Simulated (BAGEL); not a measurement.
# One shape, several levels: triplet CH4BCl

We compute a comparison of 4 runs (UHF/STO-3G, UHF/3-21G, ROHF/6-31G*, UHF/6-31G*) of triplet CH4BCl. 

The results are computed with BAGEL 1.2.2.

4 further runs of the same task are left out: 3 that didn't finish, 1 set aside as unsound or not needed.

### Step 1. Starting point

CH4BCl has 7 atoms, charge 0, and is taken as a triplet. As SMILES of the parent species, `CBCl`. The shape is that of a PBE0-D4/def2-TZVP optimisation. That shape belongs to the parent species and isn't relaxed for this state.

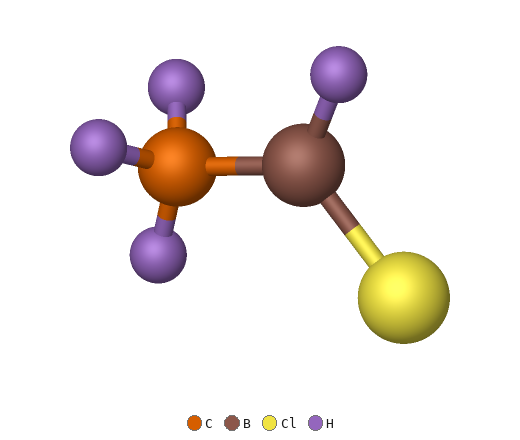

Viewed from a chosen angle; carbon orange, boron brown, chlorine yellow, hydrogen purple.

### Step 2. A single-point energy at UHF/STO-3G (density fitting with qzvpp-jkfit) (run 1)

File job.json:

```json
{ "bagel" : [

{
  "title" : "molecule",
  "basis" : "sto-3g",
  "df_basis" : "qzvpp-jkfit",
  "angstrom" : true,
  "geometry" : [
    { "atom" : "C", "xyz" : [   -0.618500,    0.323300,   -0.126800 ] },
    { "atom" : "B", "xyz" : [    0.777600,   -0.313900,    0.078200 ] },
    { "atom" : "Cl", "xyz" : [    0.975400,   -1.856900,    0.880400 ] },
    { "atom" : "H", "xyz" : [   -1.454000,   -0.274000,    0.237800 ] },
    { "atom" : "H", "xyz" : [   -0.767500,    0.541800,   -1.191000 ] },
    { "atom" : "H", "xyz" : [   -0.637600,    1.302900,    0.367500 ] },
    { "atom" : "H", "xyz" : [    1.785800,    0.208800,   -0.291700 ] }
  ]
},
{
  "title" : "uhf",
  "nopen" : 2
},
{
  "title" : "print",
  "file" : "orbitals.molden",
  "orbitals" : true
}

]}
```

Command:

```
$ BAGEL_NUM_THREADS=1 BAGEL job.json > job.out
```

Standard output:

```text
* using 1 threads per process

  ===============================================================
  ===============================================================

  *** Geometry ***

  { "atom" : "C", "xyz" : [     -1.168796,      0.610948,     -0.239617 ] },
  { "atom" : "B", "xyz" : [      1.469451,     -0.593185,      0.147777 ] },
  { "atom" : "Cl", "xyz" : [      1.843239,     -3.509032,      1.663715 ] },
  { "atom" : "H", "xyz" : [     -2.747662,     -0.517785,      0.449377 ] },
  { "atom" : "H", "xyz" : [     -1.450365,      1.023854,     -2.250664 ] },
  { "atom" : "H", "xyz" : [     -1.204889,      2.462124,      0.694474 ] },
  { "atom" : "H", "xyz" : [      3.374673,      0.394575,     -0.551233 ] },

  Number of auxiliary basis functions:      350

  Since a DF basis is specified, we compute 2- and 3-index integrals:
    o Being stored without compression. Storage requirement is 0.001 GB

  Number of basis functions:       23
  Number of electrons      :       32

    * METHOD: MOLECULE                             0.08

  *** Open-shell HF ***

  === Nuclear Repulsion ===
    83.5866052462

      * DIIS with orbital gradients will be used.

  === UHF iteration (sto-3g) ===
      0       -518.43055390          0.02429100           0.01
      1       -518.47311327          0.00826662           0.01
      2       -518.47762938          0.00258829           0.01
      3       -518.47877753          0.00190521           0.01
      4       -518.47963602          0.00157389           0.01
      5       -518.48227725          0.00109712           0.01
      6       -518.48402986          0.00066687           0.01
      7       -518.48417647          0.00054492           0.01
      8       -518.48444512          0.00048407           0.01
      9       -518.48447235          0.00011570           0.01
     10       -518.48448012          0.00013820           0.01
     11       -518.48448593          0.00002769           0.01
     12       -518.48448628          0.00002095           0.01
     13       -518.48448672          0.00001327           0.01
     14       -518.48448691          0.00000471           0.01
     15       -518.48448692          0.00000174           0.01
     16       -518.48448693          0.00000051           0.01
     17       -518.48448693          0.00000018           0.01
     18       -518.48448693          0.00000014           0.01
     19       -518.48448693          0.00000012           0.01
     20       -518.48448693          0.00000010           0.01
     21       -518.48448693          0.00000007           0.01
     22       -518.48448693          0.00000003           0.01
     23       -518.48448693          0.00000001           0.01
     24       -518.48448693          0.00000001           0.01
    * SCF iteration converged.

    * S^2 (UHF) is 2.0041

    * Permanent dipole moment:
           (   -0.036744,     0.457520,    -0.241506) a.u.

    * METHOD: UHF                                  0.26

    * METHOD: PRINT                                0.00

  ===============================================================
```

It took 0.55 s on 1 thread of Intel Xeon 6975P-C (Granite Rapids), shared host; peak memory 0.082 GiB.

### Step 3. The energy at UHF/3-21G (density fitting with qzvpp-jkfit) (run 2)

File input.json:

```json
{ "bagel" : [

{
  "title" : "molecule",
  "basis" : "3-21g",
  "df_basis" : "qzvpp-jkfit",
  "angstrom" : true,
  "geometry" : [
    { "atom" : "C", "xyz" : [   -0.618500,    0.323300,   -0.126800 ] },
    { "atom" : "B", "xyz" : [    0.777600,   -0.313900,    0.078200 ] },
    { "atom" : "Cl", "xyz" : [    0.975400,   -1.856900,    0.880400 ] },
    { "atom" : "H", "xyz" : [   -1.454000,   -0.274000,    0.237800 ] },
    { "atom" : "H", "xyz" : [   -0.767500,    0.541800,   -1.191000 ] },
    { "atom" : "H", "xyz" : [   -0.637600,    1.302900,    0.367500 ] },
    { "atom" : "H", "xyz" : [    1.785800,    0.208800,   -0.291700 ] }
  ]
},
{
  "title" : "uhf",
  "nopen" : 2
},
{
  "title" : "print",
  "file" : "orbitals.molden",
  "orbitals" : true
}

]}
```

Command:

```
$ BAGEL_NUM_THREADS=1 BAGEL input.json > input.out
```

Standard output:

```text
* using 1 threads per process

  ===============================================================
  ===============================================================

  *** Geometry ***

  { "atom" : "C", "xyz" : [     -1.168796,      0.610948,     -0.239617 ] },
  { "atom" : "B", "xyz" : [      1.469451,     -0.593185,      0.147777 ] },
  { "atom" : "Cl", "xyz" : [      1.843239,     -3.509032,      1.663715 ] },
  { "atom" : "H", "xyz" : [     -2.747662,     -0.517785,      0.449377 ] },
  { "atom" : "H", "xyz" : [     -1.450365,      1.023854,     -2.250664 ] },
  { "atom" : "H", "xyz" : [     -1.204889,      2.462124,      0.694474 ] },
  { "atom" : "H", "xyz" : [      3.374673,      0.394575,     -0.551233 ] },

  Number of auxiliary basis functions:      350

  Since a DF basis is specified, we compute 2- and 3-index integrals:
    o Being stored without compression. Storage requirement is 0.004 GB

  Number of basis functions:       39
  Number of electrons      :       32

    * METHOD: MOLECULE                             0.09

  *** Open-shell HF ***

  === Nuclear Repulsion ===
    83.5866052462

      * DIIS with orbital gradients will be used.

  === UHF iteration (3-21g) ===
      0       -521.58857476          0.03031239           0.04
      1       -521.63114068          0.00806885           0.03
      2       -521.63565900          0.00316351           0.03
      3       -521.63657705          0.00141104           0.03
      4       -521.63718250          0.00105145           0.03
      5       -521.63778598          0.00093701           0.03
      6       -521.63849020          0.00092469           0.03
      7       -521.63887710          0.00086632           0.03
      8       -521.64048176          0.00062972           0.03
      9       -521.64116211          0.00062611           0.03
[... 15 lines of this table left out ...]
     25       -521.64129366          0.00000002           0.03
     26       -521.64129366          0.00000002           0.03
     27       -521.64129366          0.00000001           0.03
     28       -521.64129366          0.00000001           0.03
    * SCF iteration converged.

    * S^2 (UHF) is 2.0103

    * Permanent dipole moment:
           (    0.044085,     0.550501,    -0.303370) a.u.

    * METHOD: UHF                                  0.93

    * METHOD: PRINT                                0.00

  ===============================================================
```

It took 1.3 s on 1 thread of Intel Xeon 6975P-C (Granite Rapids), shared host; peak memory 0.082 GiB.

Run 3 isn't shown in full; the table further down has it.

### Step 4. The energy at UHF/6-31G(d) (density fitting with qzvpp-jkfit, spherical functions) (run 4)

File input.json:

```json
{ "bagel": [

{
  "title": "molecule",
  "basis": "6-31gs.json",
  "df_basis": "qzvpp-jkfit",
  "angstrom": true,
  "geometry": [
    { "atom": "C", "xyz": [      -0.618500,       0.323300,      -0.126800 ] },
    { "atom": "B", "xyz": [       0.777600,      -0.313900,       0.078200 ] },
    { "atom": "Cl", "xyz": [       0.975400,      -1.856900,       0.880400 ] },
    { "atom": "H", "xyz": [      -1.454000,      -0.274000,       0.237800 ] },
    { "atom": "H", "xyz": [      -0.767500,       0.541800,      -1.191000 ] },
    { "atom": "H", "xyz": [      -0.637600,       1.302900,       0.367500 ] },
    { "atom": "H", "xyz": [       1.785800,       0.208800,      -0.291700 ] }
  ]
},

{ "title": "uhf", "nopen": 2 },

{ "title": "print", "file": "orbitals.molden", "orbitals": true }

]}
```

The basis set 6-31G* is read from a file made from the Basis Set Exchange's data (not shown).

Command:

```
$ BAGEL_NUM_THREADS=1 BAGEL input.json > input.out
```

Standard output:

```text
* using 1 threads per process

  ===============================================================
  ===============================================================

  *** Geometry ***

  { "atom" : "C", "xyz" : [     -1.168796,      0.610948,     -0.239617 ] },
  { "atom" : "B", "xyz" : [      1.469451,     -0.593185,      0.147777 ] },
  { "atom" : "Cl", "xyz" : [      1.843239,     -3.509032,      1.663715 ] },
  { "atom" : "H", "xyz" : [     -2.747662,     -0.517785,      0.449377 ] },
  { "atom" : "H", "xyz" : [     -1.450365,      1.023854,     -2.250664 ] },
  { "atom" : "H", "xyz" : [     -1.204889,      2.462124,      0.694474 ] },
  { "atom" : "H", "xyz" : [      3.374673,      0.394575,     -0.551233 ] },

  Number of auxiliary basis functions:      350

  Since a DF basis is specified, we compute 2- and 3-index integrals:
    o Being stored without compression. Storage requirement is 0.008 GB

  Number of basis functions:       54
  Number of electrons      :       32

    * METHOD: MOLECULE                             0.14

  *** Open-shell HF ***

  === Nuclear Repulsion ===
    83.5866052462

      * DIIS with orbital gradients will be used.

  === UHF iteration (6-31gs.json) ===
      0       -524.11753858          0.02830073           0.05
      1       -524.17415241          0.00950919           0.06
      2       -524.18116091          0.00473436           0.05
      3       -524.18279128          0.00113947           0.05
      4       -524.18329811          0.00061229           0.05
      5       -524.18344859          0.00051733           0.05
      6       -524.18369802          0.00050859           0.05
      7       -524.18385555          0.00050507           0.04
      8       -524.18391464          0.00050232           0.03
      9       -524.18412680          0.00050740           0.03
[... 66 lines of this table left out ...]
     76       -524.18709492          0.00000002           0.05
     77       -524.18709492          0.00000002           0.05
     78       -524.18709492          0.00000001           0.05
     79       -524.18709492          0.00000001           0.05
    * SCF iteration converged.

    * S^2 (UHF) is 2.0154

    * Permanent dipole moment:
           (   -0.003458,     0.724848,    -0.389429) a.u.

    * METHOD: UHF                                  3.60

    * METHOD: PRINT                                0.01

  ===============================================================
```

Wall time 4.2 s (1 thread of Intel Xeon 6975P-C (Granite Rapids), shared host); peak memory 0.082 GiB.

### Step 5. Overview of the runs

```
run                                                                level  energy (Eh)  dipole moment (D)   ⟨S²⟩  wall time
  1                        UHF/STO-3G (density fitting with qzvpp-jkfit)  -518.484487               1.32  2.004     0.55 s
  2                         UHF/3-21G (density fitting with qzvpp-jkfit)  -521.641294               1.60  2.010      1.3 s
  3  ROHF/6-31G* (density fitting with qzvpp-jkfit, spherical functions)  -524.180288               2.12  2.000      3.6 s
  4   UHF/6-31G* (density fitting with qzvpp-jkfit, spherical functions)  -524.187095               2.09  2.015      4.2 s
```

### Step 6. What came out

```
            quantity          value
 run 4: total energy  -524.18709 Eh
run 4: dipole moment         2.09 D
         run 4: ⟨S²⟩          2.015
```

What this shows: The dipole moment (its size) runs from 1.32 D (UHF/STO-3G) to 2.12 D (ROHF/6-31G*). The two ends differ in method and basis. In run 1 the basis is minimal, so the values are rough. All runs together took 9.7 s, the longest 4.2 s.
